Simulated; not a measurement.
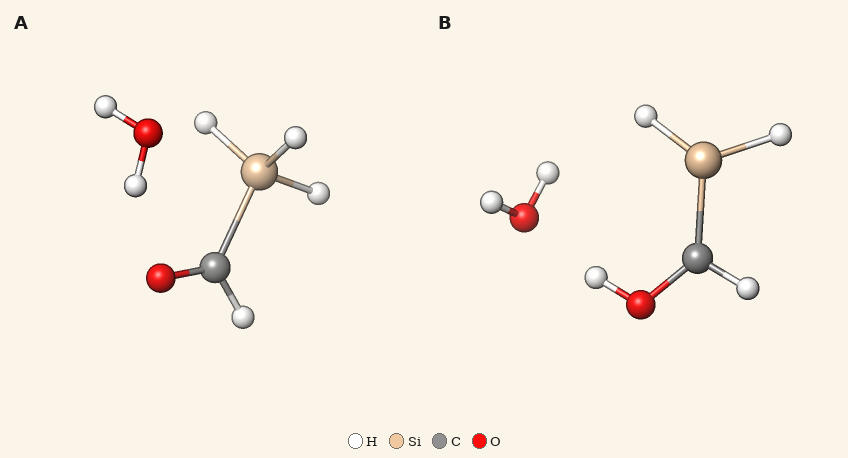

2 stationary structures of one formula. Geometries: PBE0-D4/def2-TZVP. Electronic energies: CCSD(T)/CBS (MP2 limit from def2-TZVPP and def2-QZVPP plus CCSD(T) − MP2), without zero-point energy. Each is one conformer, not always the lowest.

**Rank them by energy, lowest first.**

A is lowest (a minimum); B lies 0.925 eV above it (a minimum).

Give E(B) − E(A) in eV at these levels too: PBE0-D4/def2-TZVPP; BLYP-D4/def2-TZVPP; ωB97M-V/def2-TZVPP; ωB97M-V/def2-SVP; RHF/STO-3G; r2SCAN0-D4/def2-TZVPP; PBE-QIDH (frozen core)/def2-TZVPP; B2PLYP (frozen core)/def2-TZVPP.

```json
{"level": "PBE0-D4/def2-TZVPP", "E(B) − E(A) (eV)": "+0.813"}
{"level": "BLYP-D4/def2-TZVPP", "E(B) − E(A) (eV)": "+0.805"}
{"level": "ωB97M-V/def2-TZVPP", "E(B) − E(A) (eV)": "+1.020"}
{"level": "ωB97M-V/def2-SVP", "E(B) − E(A) (eV)": "+1.004"}
{"level": "RHF/STO-3G", "E(B) − E(A) (eV)": "+2.219"}
{"level": "r2SCAN0-D4/def2-TZVPP", "E(B) − E(A) (eV)": "+0.872"}
{"level": "PBE-QIDH (frozen core)/def2-TZVPP", "E(B) − E(A) (eV)": "+0.943"}
{"level": "B2PLYP (frozen core)/def2-TZVPP", "E(B) − E(A) (eV)": "+0.946"}
```

Run times: 16 of the runs behind this (inputs of 10 atoms) needed 0.1 to 4.9 s of wall time each (median 2.5 s), on 4 threads of Arm Neoverse V2. For example: BLYP-D4/def2-TZVPP (2 runs), 1.3 to 1.4 s each; wB97M-V/def2-TZVPP (2 runs), 4.9 s each. Each time covers all that its run computed. The hosts were shared, so the times are rough. The program was a development build.
